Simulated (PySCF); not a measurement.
# CH7B2PS (SMILES BSB(C)P) at 6 levels

Wanted: a comparison of 6 runs (HF/def2-SVP, HF/pcseg-1, B3LYP/6-31G*, r2SCAN/6-31G*, PBE0/def2-SVP, CAM-B3LYP/def2-SVPD) of CH7B2PS. Input form: a Python script.

The calculation is run with PySCF 2.14.0.

### Step 1. The structure to begin with

CH7B2PS has 12 atoms, charge 0, and is taken as a singlet. As SMILES, `BSB(C)P`. The coordinates come from a GFN2-xTB relaxation. This is one conformer, not always the lowest.

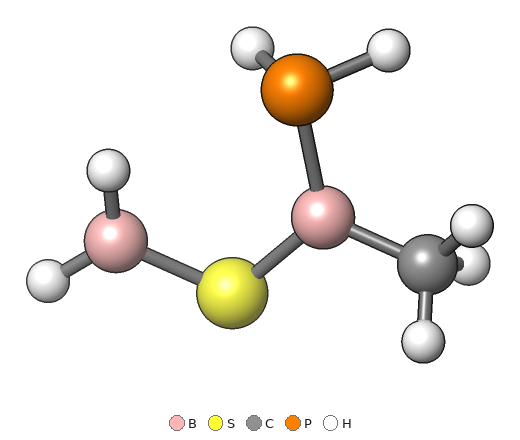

Viewed from a chosen angle; boron pink, sulfur yellow, carbon grey, phosphorus orange, hydrogen white.

### Step 2. Energy and gradient at HF/def2-SVP (run 1)

File job.py:

```python
from pyscf import gto, scf

mol = gto.M(
    atom='''
B     -0.372910     2.107730    -1.382050
S     -0.079370     1.636300     0.290800
B      0.154060    -0.169250     0.317160
C      0.831340    -0.774780     1.605430
P     -0.298280    -1.320150    -1.122960
H     -0.529780     3.244070    -1.592380
H     -0.379670     1.304420    -2.232350
H      0.106780    -0.803090     2.421460
H      1.657500    -0.164150     1.966800
H      1.194270    -1.792690     1.466320
H     -1.580030    -0.874450    -1.384350
H     -0.703910    -2.393960    -0.353880
''',
    spin=0,
    basis='def2-svp',
    max_memory=1860,
    verbose=4,
)

mf = scf.RHF(mol)
mf.conv_tol = 1e-10
mf.kernel()
if not mf.converged:
    mf = mf.newton().run(mf.mo_coeff, mf.mo_occ)

energy = mf.e_tot
print(f'total energy: {energy:.8f} hartree')
grad = mf.nuc_grad_method().kernel()
dip = mf.dip_moment()
pop, q = mf.mulliken_pop()
```

Launch:

```sh
$ OMP_NUM_THREADS=1 python job.py
```

The log of the run:

```text
PySCF version 2.14.0

[... 70 lines left out ...]
converged SCF energy = -829.321841442382
total energy: -829.32184144 hartree
[... 11 lines left out ...]
Dipole moment(X, Y, Z, Debye): -0.36923, -0.68579,  0.65016
[... 87 lines left out ...]
pop of  6 H 2py           0.00702
pop of  6 H 2pz           0.00865
pop of  7 H 1s            0.73829
pop of  7 H 2s            0.17108
pop of  7 H 2px           0.01044
pop of  7 H 2py           0.00463
pop of  7 H 2pz           0.01318
pop of  8 H 1s            0.74370
pop of  8 H 2s            0.17340
pop of  8 H 2px           0.01232
pop of  8 H 2py           0.00859
pop of  8 H 2pz           0.00665
pop of  9 H 1s            0.75076
pop of  9 H 2s            0.17542
pop of  9 H 2px           0.00577
pop of  9 H 2py           0.01634
pop of  9 H 2pz           0.00507
pop of  10 H 1s           0.74685
pop of  10 H 2s           0.26303
pop of  10 H 2px          0.01315
pop of  10 H 2py          0.00312
pop of  10 H 2pz          0.00414
pop of  11 H 1s           0.74989
pop of  11 H 2s           0.26570
pop of  11 H 2px          0.00346
pop of  11 H 2py          0.01022
pop of  11 H 2pz          0.00672
 ** Mulliken atomic charges  **
charge of    0B =      0.21926
charge of    1S =     -0.22559
charge of    2B =      0.18855
charge of    3C =     -0.19098
charge of    4P =      0.03707
charge of    5H =     -0.06583
charge of    6H =     -0.06054
charge of    7H =      0.06239
charge of    8H =      0.05533
charge of    9H =      0.04663
charge of   10H =     -0.03030
charge of   11H =     -0.03599
```

Wall time 21 s (1 thread of Intel Xeon at 2.70GHz, shared host); peak memory 0.27 GiB.

### Step 3. Energy and gradient at HF/pcseg-1 (run 2)

File job.py:

```python
import pyscf.grad
from pyscf import gto

molecule = gto.Mole()
molecule.atom = '''
B       -0.372910       2.107730      -1.382050
S       -0.079370       1.636300       0.290800
B        0.154060      -0.169250       0.317160
C        0.831340      -0.774780       1.605430
P       -0.298280      -1.320150      -1.122960
H       -0.529780       3.244070      -1.592380
H       -0.379670       1.304420      -2.232350
H        0.106780      -0.803090       2.421460
H        1.657500      -0.164150       1.966800
H        1.194270      -1.792690       1.466320
H       -1.580030      -0.874450      -1.384350
H       -0.703910      -2.393960      -0.353880
'''
molecule.verbose = 4
molecule.max_memory = 1860
molecule.basis = 'pcseg-1'
molecule.charge = 0
molecule.build()

calc0 = molecule.RHF()
calc0.conv_tol = 1e-10
calc0.kernel()
if not calc0.converged:
    calc0 = calc0.newton().run(calc0.mo_coeff, calc0.mo_occ)

etot = calc0.e_tot
print('Final energy', etot)
grad = calc0.Gradients().kernel()
calc0.analyze()
```

Launch:

```sh
$ OMP_NUM_THREADS=1 python job.py
```

The log of the run:

```text
PySCF version 2.14.0

[... 94 lines left out ...]
MO #3   energy= -11.2045925065055  occ= 2
[... 10 lines left out ...]
MO #14  energy= -1.010407071722    occ= 2
[... 10 lines left out ...]
MO #25  energy= -0.429276001022465 occ= 2
[... 10 lines left out ...]
MO #36  energy= 0.231015105596763  occ= 0
[... 10 lines left out ...]
MO #47  energy= 0.478162358854874  occ= 0
[... 10 lines left out ...]
MO #58  energy= 0.760177122635213  occ= 0
[... 10 lines left out ...]
MO #69  energy= 0.964453853043792  occ= 0
[... 10 lines left out ...]
MO #80  energy= 1.68958002416276   occ= 0
[... 10 lines left out ...]
MO #91  energy= 2.16052667843162   occ= 0
[... 10 lines left out ...]
MO #102 energy= 2.62359790409613   occ= 0
[... 10 lines left out ...]
MO #113 energy= 3.61075091619844   occ= 0
[... 89 lines left out ...]
pop of  6 H 2pz           0.00130
pop of  7 H 1s            0.87908
pop of  7 H 2s            0.00911
pop of  7 H 2px           0.00058
pop of  7 H 2py           0.00009
pop of  7 H 2pz           0.00103
pop of  8 H 1s            0.88761
pop of  8 H 2s            0.00984
pop of  8 H 2px           0.00090
pop of  8 H 2py           0.00047
pop of  8 H 2pz           0.00030
pop of  9 H 1s            0.90058
pop of  9 H 2s            0.00909
pop of  9 H 2px           0.00027
pop of  9 H 2py           0.00135
pop of  9 H 2pz           0.00010
pop of  10 H 1s           1.00816
pop of  10 H 2s           0.00607
pop of  10 H 2px          0.00379
pop of  10 H 2py          0.00038
pop of  10 H 2pz          0.00027
pop of  11 H 1s           1.00977
pop of  11 H 2s           0.00604
pop of  11 H 2px          0.00051
pop of  11 H 2py          0.00251
pop of  11 H 2pz          0.00133
 ** Mulliken atomic charges  **
charge of    0B =     -0.01797
charge of    1S =     -0.00030
charge of    2B =      0.08760
charge of    3C =     -0.37188
charge of    4P =      0.06124
charge of    5H =     -0.00242
charge of    6H =     -0.01704
charge of    7H =      0.11010
charge of    8H =      0.10088
charge of    9H =      0.08862
charge of   10H =     -0.01867
charge of   11H =     -0.02016
Dipole moment(X, Y, Z, Debye): -0.45145, -0.80097,  0.40129
```

It took 29 s on 1 thread of Intel Xeon at 2.70GHz, shared host; peak memory 0.28 GiB.

Runs 3 to 5 aren't shown in full; the table further down has their settings and results.

### Step 4. Energy and forces at CAM-B3LYP/def2-SVPD (run 6)

File calc.py:

```python
import pyscf.grad
from pyscf import gto, dft

molecule = gto.M(
    atom='''
B     -0.372910     2.107730    -1.382050
S     -0.079370     1.636300     0.290800
B      0.154060    -0.169250     0.317160
C      0.831340    -0.774780     1.605430
P     -0.298280    -1.320150    -1.122960
H     -0.529780     3.244070    -1.592380
H     -0.379670     1.304420    -2.232350
H      0.106780    -0.803090     2.421460
H      1.657500    -0.164150     1.966800
H      1.194270    -1.792690     1.466320
H     -1.580030    -0.874450    -1.384350
H     -0.703910    -2.393960    -0.353880
''',
    basis='def2-svpd',
    max_memory=1860,
    verbose=4,
)

ks = dft.RKS(molecule, xc='cam-b3lyp')
ks.grids.level = 5
ks.conv_tol = 1e-10
ks.kernel()
if not ks.converged:
    ks = ks.newton().run(ks.mo_coeff, ks.mo_occ)

energy = ks.e_tot
print('E(%s) = %.9f' % ('CAM-B3LYP', energy))
grad = ks.Gradients().kernel()
ks.analyze()
```

Launch:

```sh
$ OMP_NUM_THREADS=1 python calc.py
```

The log of the run:

```text
PySCF version 2.14.0

[... 106 lines left out ...]
MO #2   energy= -77.123666242966   occ= 2
[... 14 lines left out ...]
MO #17  energy= -0.590155936554579 occ= 2
[... 14 lines left out ...]
MO #32  energy= 0.0634386588796048 occ= 0
[... 14 lines left out ...]
MO #47  energy= 0.199212894254     occ= 0
[... 14 lines left out ...]
MO #62  energy= 0.319115693525854  occ= 0
[... 14 lines left out ...]
MO #77  energy= 0.441549053699175  occ= 0
[... 14 lines left out ...]
MO #92  energy= 0.581021921461755  occ= 0
[... 14 lines left out ...]
MO #107 energy= 0.863728246238659  occ= 0
[... 14 lines left out ...]
MO #122 energy= 1.11424923058529   occ= 0
[... 14 lines left out ...]
MO #137 energy= 1.59640269008832   occ= 0
[... 14 lines left out ...]
MO #152 energy= 2.06810627610124   occ= 0
[... 14 lines left out ...]
MO #167 energy= 3.18641240775388   occ= 0
[... 143 lines left out ...]
pop of  8 H 3py           0.00070
pop of  8 H 3pz           0.00029
pop of  9 H 1s            0.88284
pop of  9 H 2s            0.00493
pop of  9 H 2px           0.00021
pop of  9 H 2py           0.00100
pop of  9 H 2pz           0.00020
pop of  9 H 3px           0.00023
pop of  9 H 3py           0.00016
pop of  9 H 3pz           0.00063
pop of  10 H 1s           0.97967
pop of  10 H 2s           0.00638
pop of  10 H 2px          0.00304
pop of  10 H 2py          0.00041
pop of  10 H 2pz          0.00084
pop of  10 H 3px          0.00151
pop of  10 H 3py          0.00092
pop of  10 H 3pz          0.00018
pop of  11 H 1s           0.98412
pop of  11 H 2s           0.00655
pop of  11 H 2px          0.00072
pop of  11 H 2py          0.00194
pop of  11 H 2pz          0.00135
pop of  11 H 3px          0.00078
pop of  11 H 3py          0.00057
pop of  11 H 3pz          0.00146
 ** Mulliken atomic charges  **
charge of    0B =     -0.11935
charge of    1S =      0.08962
charge of    2B =      0.01137
charge of    3C =     -0.41477
charge of    4P =      0.04422
charge of    5H =      0.01566
charge of    6H =      0.00389
charge of    7H =      0.13176
charge of    8H =      0.11828
charge of    9H =      0.10979
charge of   10H =      0.00704
charge of   11H =      0.00250
Dipole moment(X, Y, Z, Debye): -0.26903, -0.85853,  0.71233
```

Wall time 4 min (1 thread of Intel Xeon at 2.70GHz, shared host); peak memory 2.1 GiB.

### Step 5. Overview of the runs

```
run                                level  integration grid  energy (Eh)  dipole moment (D)  HOMO energy (eV)  LUMO energy (eV)  wall time
  1                          HF/def2-SVP                 –  -829.321841               1.01             -9.74              1.68       21 s
  2                           HF/pcseg-1                 –  -829.535795               1.00             -9.85              1.50       29 s
  3   B3LYP/6-31G* (spherical functions)                 5  -831.594308               1.30             -6.96             -1.92       64 s
  4  r2SCAN/6-31G* (spherical functions)                 5  -831.431191               1.39             -6.37             -2.47       83 s
  5                        PBE0/def2-SVP                 5  -830.903562               1.34             -7.27             -1.97       66 s
  6                  CAM-B3LYP/def2-SVPD                 5  -831.253289               1.15             -8.59             -0.93      4 min
```

### Step 6. Summary of results

```
                       quantity          value
            run 6: total energy  -831.25329 Eh
           run 6: dipole moment         1.15 D
             run 6: HOMO energy       -8.59 eV
             run 6: LUMO energy       -0.93 eV
           run 6: HOMO–LUMO gap        7.67 eV
run 6: largest force on an atom     0.936 eV/Å
```

The dipole moment (its size) runs from 1.00 D (HF/pcseg-1) to 1.39 D (r2SCAN/6-31G*). The two ends differ in method and basis. The HOMO–LUMO gap runs from 3.90 eV (r2SCAN/6-31G*) to 11.42 eV (HF/def2-SVP). Totals of different functionals can't be ranked against each other. All runs together took 8.4 min, the longest 4 min.
